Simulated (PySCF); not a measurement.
Run report: TcO₃F, polarizability calculation

TcO₃F, SMILES [O]=[Tc](=[O])(=[O])[F], computed with BLYP/def2-SVP, RKS, core potentials def2-svp (PySCF 2.14.0).

The geometry comes from this level: GFN2-xTB.

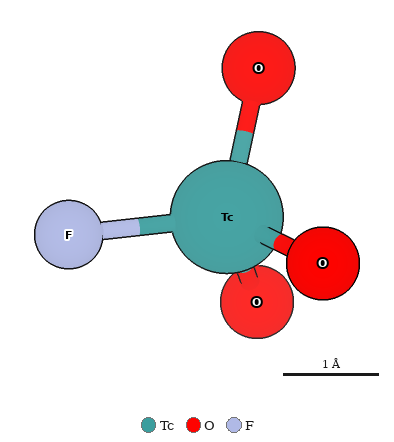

The structure (ball-and-stick view, seen at a tilt). Sticks mark near contacts.

### Input (run.py)
```python
import numpy
from pyscf import gto, dft
from pyscf.prop.polarizability import rks

mol = gto.M(
    atom='''
Tc    -0.000650    -0.000760     0.000070
O      0.029470     0.015840     1.639290
O      1.547280     0.040510    -0.538490
O     -0.754310     1.363080    -0.509590
F     -0.821790    -1.418670    -0.591280
''',
    verbose=3,
    spin=0,
    ecp={'Tc': 'def2-svp'},
    basis='def2-svp',
    max_memory=1860,
)

calc0 = dft.RKS(mol)
calc0.xc = 'blyp'
calc0.grids.level = 4
calc0.conv_tol = 1e-10
calc0.kernel()
if not calc0.converged:
    calc0 = calc0.newton().run(calc0.mo_coeff, calc0.mo_occ)

e_tot = calc0.e_tot
print('E(%s) = %.9f' % ('BLYP', e_tot))
pol = rks.Polarizability(calc0)
alpha = pol.polarizability()
print('isotropic polarizability %.4f bohr^3' % (numpy.trace(alpha) / 3))
alpha_w = pol.polarizability_with_freq(freq=0.0774)
```

Command:
```bash
OMP_NUM_THREADS=1 python run.py
```

### What the program printed
```
converged SCF energy = -406.134638534088
E(BLYP) = -406.134638534
isotropic polarizability 35.9862 bohr^3
```

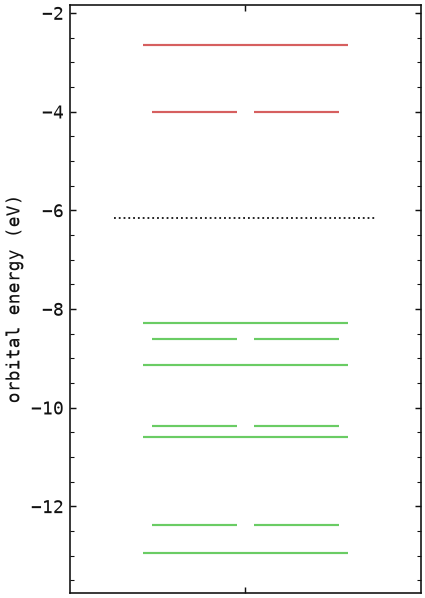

Orbital energies near the frontier; the dotted line parts filled from empty levels, and levels within 0.02 eV of each other stand side by side. Highest filled −8.28 eV, lowest empty −4.02 eV, 4.26 eV apart.

### Summary

- outcome: converged
- total energy: −406.134639 hartree
- basis functions: 87
- HOMO: −8.28 eV
- LUMO: −4.02 eV
- dipole moment: 1.13 D
- hardware: 1 thread of Arm Neoverse V1, 24 GiB of memory available, shared host
- wall time: 8.9 min
- peak memory: 0.49 GiB
